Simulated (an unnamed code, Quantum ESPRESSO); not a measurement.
## LaSb (invented, zincblende type): band edges in two programs

Aim: do two plane-wave programs agree on the gap, masses and deformation potentials of LaSb (invented, zincblende type)?

Calculated with Quantum ESPRESSO 7.5 and the unnamed code; DFT PBE, scalar-relativistic, plane waves, GBRV ultrasoft pseudopotentials, in the first sound run; inputs show where later runs differ.

## Step 1: Starting point

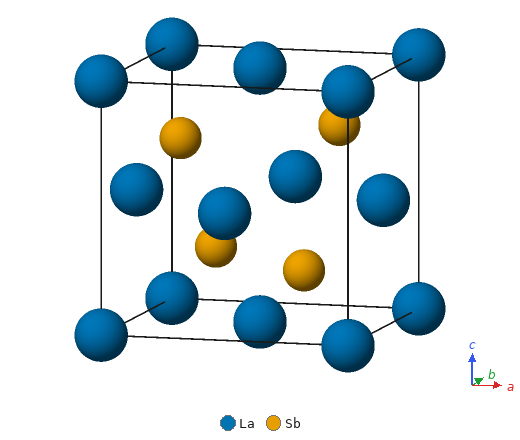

Start, viewed slightly off an axis; lanthanum blue, antimony orange. This picture shows the conventional cell, with its axes. Some periodic images of atoms are drawn too.

Coordinates:

```cif
data_structure
_symmetry_space_group_name_H-M 'F-43m'
_symmetry_Int_Tables_number 216
_cell_length_a 7.2793
_cell_length_b 7.2793
_cell_length_c 7.2793
_cell_angle_alpha 90.000
_cell_angle_beta 90.000
_cell_angle_gamma 90.000
_cell_volume 385.72
loop_
_atom_site_label
_atom_site_type_symbol
_atom_site_symmetry_multiplicity
_atom_site_Wyckoff_symbol
_atom_site_fract_x
_atom_site_fract_y
_atom_site_fract_z
_atom_site_occupancy
La1 La 4 a 0.00000 0.00000 0.00000 1
Sb1 Sb 4 d 0.25000 0.25000 0.75000 1
```

## Step 2: Ground state, Quantum ESPRESSO

The self-consistent density of the unstrained cell, on which its band runs build.

scf.in reads:

```
 &control
    calculation='scf',
    prefix='x',
    outdir='./tmp',
    pseudo_dir='./pseudo',
    tprnfor=.true.,
    tstress=.true.,
 /
 &system
    ibrav=0,
    nat=2,
    ntyp=2,
    ecutwfc=40.0,
    ecutrho=240.0,
    occupations='fixed',
    nbnd=15,
 /
 &electrons
    conv_thr=1.0d-12,
    mixing_beta=0.7,
    electron_maxstep=100,
 /
ATOMIC_SPECIES
 La    138.9055  La.upf
 Sb    121.7600  Sb.upf
CELL_PARAMETERS angstrom
     0.000000000    3.639674833    3.639674833
     3.639674833    0.000000000    3.639674833
     3.639674833    3.639674833    0.000000000
ATOMIC_POSITIONS crystal
 La     0.000000000   0.000000000   0.000000000
 Sb     0.250000000   0.250000000   0.250000000
K_POINTS automatic
 6 6 6 0 0 0
```

Command:

```
$ OMP_NUM_THREADS=1 mpirun -n 4 pw.x -nk 4 -in scf.in > scf.out
```

What it wrote:

```text
Program PWSCF v.7.5

     This program is part of the open-source Quantum ESPRESSO suite
     for quantum simulation of materials; please cite
         "P. Giannozzi et al., J. Phys.:Condens. Matter 21 395502 (2009);
         "P. Giannozzi et al., J. Phys.:Condens. Matter 29 465901 (2017);
         "P. Giannozzi et al., J. Chem. Phys. 152 154105 (2020);
     in publications or presentations arising from this work. More details at

     Message from routine setup:
     using ibrav=0 with symmetry is DISCOURAGED, use correct ibrav instead

     G-vector sticks info
     --------------------
     sticks:   dense  smooth     PW     G-vecs:    dense   smooth      PW
     Sum        1555    1039    313                40821    22219    3647

     Using Slab Decomposition

     bravais-lattice index     =            0
     lattice parameter (alat)  =       9.7269  a.u.
     unit-cell volume          =     650.7503 (a.u.)^3
     number of atoms/cell      =            2
     number of atomic types    =            2
     number of electrons       =        26.00
     number of Kohn-Sham states=           15
     kinetic-energy cutoff     =      40.0000  Ry
     charge density cutoff     =     240.0000  Ry
     scf convergence threshold =      1.0E-12
     mixing beta               =       0.7000
     number of iterations used =            8  plain     mixing
     Exchange-correlation=  SLA  PW   PBX  PBC
                           (   1   4   3   4   0   0   0)

     celldm(1)=   9.726945  celldm(2)=   0.000000  celldm(3)=   0.000000
     celldm(4)=   0.000000  celldm(5)=   0.000000  celldm(6)=   0.000000

     crystal axes: (cart. coord. in units of alat)
               a(1) = (   0.000000   0.707107   0.707107 )
               a(2) = (   0.707107   0.000000   0.707107 )
               a(3) = (   0.707107   0.707107   0.000000 )

     reciprocal axes: (cart. coord. in units 2 pi/alat)
               b(1) = ( -0.707107  0.707107  0.707107 )
               b(2) = (  0.707107 -0.707107  0.707107 )
               b(3) = (  0.707107  0.707107 -0.707107 )

     PseudoPot. # 1 for La read from file:
     ./pseudo/La.upf
     Pseudo is Ultrasoft + core correction, Zval = 11.0
     Using radial grid of  995 points,  8 beta functions with:
                l(1) =   0
                l(2) =   0
                l(3) =   1
                l(4) =   1
                l(5) =   2
                l(6) =   2
                l(7) =   3
                l(8) =   3
     Q(r) pseudized with  8 coefficients,  rinner =    1.700   1.700   1.700
                                                       1.700   1.700   1.700
                                                       1.700

     PseudoPot. # 2 for Sb read from file:
     ./pseudo/Sb.upf
     Pseudo is Ultrasoft + core correction, Zval = 15.0
     Using radial grid of  891 points,  6 beta functions with:
                l(1) =   0
                l(2) =   0
                l(3) =   1
                l(4) =   1
                l(5) =   2
                l(6) =   2
     Q(r) pseudized with  8 coefficients,  rinner =    1.350   1.350   1.350
                                                       1.350   1.350

     atomic species   valence    mass     pseudopotential
     La               11.00   138.90550     La( 1.00)
     Sb               15.00   121.76000     Sb( 1.00)

     24 Sym. Ops. (no inversion) found

   Cartesian axes

     site n.     atom                  positions (alat units)
         1        La     tau(   1) = (   0.0000000   0.0000000   0.0000000  )
         2        Sb     tau(   2) = (   0.3535534   0.3535534   0.3535534  )

     number of k points=    16
                       cart. coord. in units 2pi/alat
        k(    1) = (   0.0000000   0.0000000   0.0000000), wk =   0.0092593
        k(    2) = (   0.1178511   0.1178511  -0.1178511), wk =   0.0740741
        k(    3) = (   0.2357023   0.2357023  -0.2357023), wk =   0.0740741
        k(    4) = (  -0.3535534  -0.3535534   0.3535534), wk =   0.0370370
        k(    5) = (   0.2357023   0.0000000  -0.0000000), wk =   0.0555556
        k(    6) = (   0.3535534   0.1178511  -0.1178511), wk =   0.2222222
        k(    7) = (  -0.2357023  -0.4714045   0.4714045), wk =   0.2222222
        k(    8) = (  -0.1178511  -0.3535534   0.3535534), wk =   0.2222222
        k(    9) = (   0.0000000  -0.2357023   0.2357023), wk =   0.1111111
        k(   10) = (   0.4714045   0.0000000  -0.0000000), wk =   0.0555556
        k(   11) = (  -0.1178511  -0.5892557   0.5892557), wk =   0.2222222
        k(   12) = (  -0.0000000  -0.4714045   0.4714045), wk =   0.1111111
        k(   13) = (  -0.7071068   0.0000000   0.0000000), wk =   0.0277778
        k(   14) = (  -0.2357023  -0.4714045   0.7071068), wk =   0.2222222
        k(   15) = (  -0.1178511  -0.3535534   0.5892557), wk =   0.2222222
        k(   16) = (  -0.7071068   0.2357023   0.0000000), wk =   0.1111111

     Dense  grid:    40821 G-vectors     FFT dimensions: (  48,  48,  48)

     Smooth grid:    22219 G-vectors     FFT dimensions: (  40,  40,  40)

     Check: negative core charge=   -0.000004

     Initial potential from superposition of free atoms

     starting charge      24.9679, renormalised to      26.0000

     negative rho (up, down):  7.470E-02 0.000E+00
     Starting wfcs are   29 randomized atomic wfcs

     per-process dynamical memory:    39.3 Mb

     Self-consistent Calculation

     iteration #  1     ecut=    40.00 Ry     beta= 0.70
     Davidson diagonalization with overlap
     ethr =  1.00E-02,  avg # of iterations =  2.0

     negative rho (up, down):  6.265E-02 0.000E+00

     total energy              =    -287.51685415 Ry
     estimated scf accuracy    <       0.36643021 Ry

     iteration #  2     ecut=    40.00 Ry     beta= 0.70
     Davidson diagonalization with overlap
     ethr =  1.41E-03,  avg # of iterations =  2.0

     negative rho (up, down):  5.837E-02 0.000E+00

     total energy              =    -287.61656337 Ry
     estimated scf accuracy    <       0.04272982 Ry

     iteration #  3     ecut=    40.00 Ry     beta= 0.70
     Davidson diagonalization with overlap
     ethr =  1.64E-04,  avg # of iterations =  7.8

     negative rho (up, down):  5.212E-02 0.000E+00

     total energy              =    -287.62644625 Ry
     estimated scf accuracy    <       0.00586976 Ry

     iteration #  4     ecut=    40.00 Ry     beta= 0.70
     Davidson diagonalization with overlap
     c_bands:  1 eigenvalues not converged
     ethr =  2.26E-05,  avg # of iterations =  9.5

     negative rho (up, down):  5.047E-02 0.000E+00

     total energy              =    -287.62826360 Ry
     estimated scf accuracy    <       0.00077358 Ry

     iteration #  5     ecut=    40.00 Ry     beta= 0.70
     Davidson diagonalization with overlap
     ethr =  2.98E-06,  avg # of iterations =  6.2

     negative rho (up, down):  5.112E-02 0.000E+00

     total energy              =    -287.62836126 Ry
     estimated scf accuracy    <       0.00004622 Ry

     iteration #  6     ecut=    40.00 Ry     beta= 0.70
     Davidson diagonalization with overlap
     ethr =  1.78E-07,  avg # of iterations =  6.8

     negative rho (up, down):  5.109E-02 0.000E+00

     total energy              =    -287.62838840 Ry
     estimated scf accuracy    <       0.00001075 Ry

     iteration #  7     ecut=    40.00 Ry     beta= 0.70
     Davidson diagonalization with overlap
     ethr =  4.14E-08,  avg # of iterations =  4.1

     negative rho (up, down):  5.118E-02 0.000E+00

     total energy              =    -287.62839200 Ry
     estimated scf accuracy    <       0.00000063 Ry

     iteration #  8     ecut=    40.00 Ry     beta= 0.70
     Davidson diagonalization with overlap
     ethr =  2.41E-09,  avg # of iterations =  4.0

     negative rho (up, down):  5.119E-02 0.000E+00

     total energy              =    -287.62839226 Ry
     estimated scf accuracy    <       0.00000002 Ry

     iteration #  9     ecut=    40.00 Ry     beta= 0.70
     Davidson diagonalization with overlap
     ethr =  7.36E-11,  avg # of iterations =  5.6

     negative rho (up, down):  5.119E-02 0.000E+00

     total energy              =    -287.62839228 Ry
     estimated scf accuracy    <          6.6E-09 Ry

     iteration # 10     ecut=    40.00 Ry     beta= 0.70
     Davidson diagonalization with overlap
     ethr =  2.56E-11,  avg # of iterations =  3.9

     negative rho (up, down):  5.119E-02 0.000E+00

     total energy              =    -287.62839228 Ry
     estimated scf accuracy    <          3.5E-11 Ry

     iteration # 11     ecut=    40.00 Ry     beta= 0.70
     Davidson diagonalization with overlap
     ethr =  1.34E-13,  avg # of iterations =  7.4

     negative rho (up, down):  5.119E-02 0.000E+00

     total energy              =    -287.62839228 Ry
     estimated scf accuracy    <          1.5E-11 Ry

     iteration # 12     ecut=    40.00 Ry     beta= 0.70
     Davidson diagonalization with overlap
     ethr =  1.00E-13,  avg # of iterations =  3.1

     negative rho (up, down):  5.119E-02 0.000E+00

     End of self-consistent calculation

          k = 0.0000 0.0000 0.0000 (  2733 PWs)   bands (ev):

   -27.0886 -21.4201 -21.4201 -21.4201 -21.4035 -21.4035 -10.6953 -10.6953
   -10.6953  -2.2620   4.6223   4.6223   4.6223   7.2166   8.0128

          k = 0.1179 0.1179-0.1179 (  2770 PWs)   bands (ev):

   -27.0880 -21.4199 -21.4199 -21.4187 -21.4035 -21.4035 -10.7270 -10.6995
   -10.6995  -2.1525   4.4191   4.7092   4.7092   7.4917   7.7676

          k = 0.2357 0.2357-0.2357 (  2785 PWs)   bands (ev):

   -27.0867 -21.4196 -21.4196 -21.4159 -21.4035 -21.4035 -10.7892 -10.7079
   -10.7079  -1.9368   4.2817   4.8649   4.8649   7.7239   7.7247

          k =-0.3536-0.3536 0.3536 (  2788 PWs)   bands (ev):

   -27.0861 -21.4194 -21.4194 -21.4145 -21.4035 -21.4035 -10.8197 -10.7120
   -10.7120  -1.8316   4.3329   4.9293   4.9293   7.6604   7.7607

          k = 0.2357 0.0000-0.0000 (  2754 PWs)   bands (ev):

   -27.0878 -21.4198 -21.4198 -21.4185 -21.4036 -21.4034 -10.7287 -10.7053
   -10.7053  -2.1156   4.2882   4.7895   4.7895   7.4526   7.6028

          k = 0.3536 0.1179-0.1179 (  2790 PWs)   bands (ev):

   -27.0867 -21.4195 -21.4194 -21.4162 -21.4036 -21.4034 -10.7754 -10.7152
   -10.7145  -1.9345   4.1626   4.9133   4.9715   7.3299   7.8091

          k =-0.2357-0.4714 0.4714 (  2792 PWs)   bands (ev):

   -27.0859 -21.4192 -21.4192 -21.4143 -21.4036 -21.4034 -10.8121 -10.7271
   -10.7179  -1.7928   4.3403   4.8656   5.0591   7.4255   7.7355

          k =-0.1179-0.3536 0.3536 (  2779 PWs)   bands (ev):

   -27.0861 -21.4194 -21.4192 -21.4147 -21.4035 -21.4035 -10.8025 -10.7296
   -10.7121  -1.8282   4.3837   4.7975   4.9869   7.5667   7.6465

          k = 0.0000-0.2357 0.2357 (  2790 PWs)   bands (ev):

   -27.0871 -21.4197 -21.4195 -21.4170 -21.4035 -21.4034 -10.7598 -10.7163
   -10.7029  -2.0071   4.2911   4.8153   4.8156   7.5874   7.6362

          k = 0.4714 0.0000-0.0000 (  2798 PWs)   bands (ev):

   -27.0861 -21.4190 -21.4190 -21.4152 -21.4037 -21.4032 -10.7934 -10.7253
   -10.7253  -1.8252   3.9405   5.2191   5.2191   6.9571   7.8206

          k =-0.1179-0.5893 0.5893 (  2784 PWs)   bands (ev):

   -27.0855 -21.4189 -21.4189 -21.4138 -21.4037 -21.4032 -10.8136 -10.7398
   -10.7295  -1.7184   4.0343   5.2416   5.3517   6.9799   7.7308

          k =-0.0000-0.4714 0.4714 (  2774 PWs)   bands (ev):

   -27.0855 -21.4190 -21.4190 -21.4135 -21.4036 -21.4034 -10.8084 -10.7518
   -10.7229  -1.7192   4.4007   4.8491   5.2253   7.0409   7.7134

          k =-0.7071 0.0000 0.0000 (  2778 PWs)   bands (ev):

   -27.0853 -21.4187 -21.4187 -21.4135 -21.4038 -21.4032 -10.8248 -10.7352
   -10.7352  -1.6826   3.8621   5.5202   5.5202   6.9192   7.7105

          k =-0.2357-0.4714 0.7071 (  2781 PWs)   bands (ev):

   -27.0859 -21.4192 -21.4190 -21.4145 -21.4036 -21.4033 -10.7995 -10.7371
   -10.7207  -1.7903   4.2157   4.8947   5.2024   7.2408   7.6879

          k =-0.1179-0.3536 0.5893 (  2778 PWs)   bands (ev):

   -27.0855 -21.4191 -21.4189 -21.4136 -21.4036 -21.4034 -10.8099 -10.7468
   -10.7265  -1.7191   4.5184   4.6307   5.3373   7.0552   7.7093

          k =-0.7071 0.2357 0.0000 (  2770 PWs)   bands (ev):

   -27.0853 -21.4189 -21.4187 -21.4133 -21.4037 -21.4033 -10.8148 -10.7455
   -10.7356  -1.6826   4.1907   4.9970   5.5355   6.8658   7.7010

     highest occupied, lowest unoccupied level (ev):     5.5355    6.8658

!    total energy              =    -287.62839228 Ry
     estimated scf accuracy    <          4.6E-13 Ry

     The total energy is the sum of the following terms:
     one-electron contribution =    -138.45084015 Ry
     hartree contribution      =      78.63688710 Ry
     xc contribution           =     -93.25466810 Ry
     ewald contribution        =    -134.55977113 Ry

     convergence has been achieved in  12 iterations

     negative rho (up, down):  5.119E-02 0.000E+00

     Forces acting on atoms (cartesian axes, Ry/au):

     atom    1 type  1   force =     0.00000000    0.00000000    0.00000000
     atom    2 type  2   force =     0.00000000   -0.00000000   -0.00000000

     Total force =     0.000000     Total SCF correction =     0.000000

     Computing stress (Cartesian axis) and pressure

     negative rho (up, down):  5.119E-02 0.000E+00
          total   stress  (Ry/bohr**3)                   (kbar)     P=        0.31
   0.00000211   0.00000000  -0.00000000            0.31        0.00       -0.00
   0.00000000   0.00000211   0.00000000            0.00        0.31        0.00
  -0.00000000   0.00000000   0.00000211           -0.00        0.00        0.31

     Writing all to output data dir ./tmp/x.save/ :
     XML data file, charge density, pseudopotentials, collected wavefunctions

   JOB DONE.
```

Wall time 12 s (4 MPI ranks of Arm Neoverse V1, shared host); peak memory 0.19 GiB; 46 s of CPU time.

Numbers from this step:

| Quantity | Value |
| --- | --- |
| free energy | -3913.3836 eV |
| energy per atom | -1956.6918 eV |
| volume per atom | 48.22 Å³ |
| pressure | 0.031 GPa |
| gap on the ground-state mesh | 1.330 eV |

At this level the gap is 1.33 eV on the k-mesh of the self-consistent run, which can miss the band edges.

(Part 1 of 4 ends here.)

[Launcher and loader lines and one remark on files are left out of these logs.]

[Logs are printed without paths, hosts, clocks, repeated set-up lines and the standing remarks that a program may print on its own settings, such as how far it seeks lower states.]

[Hosts, paths, dates, database ids (printed as entryN), source tags and the programs' standing remarks are cut or masked in the printed files.]
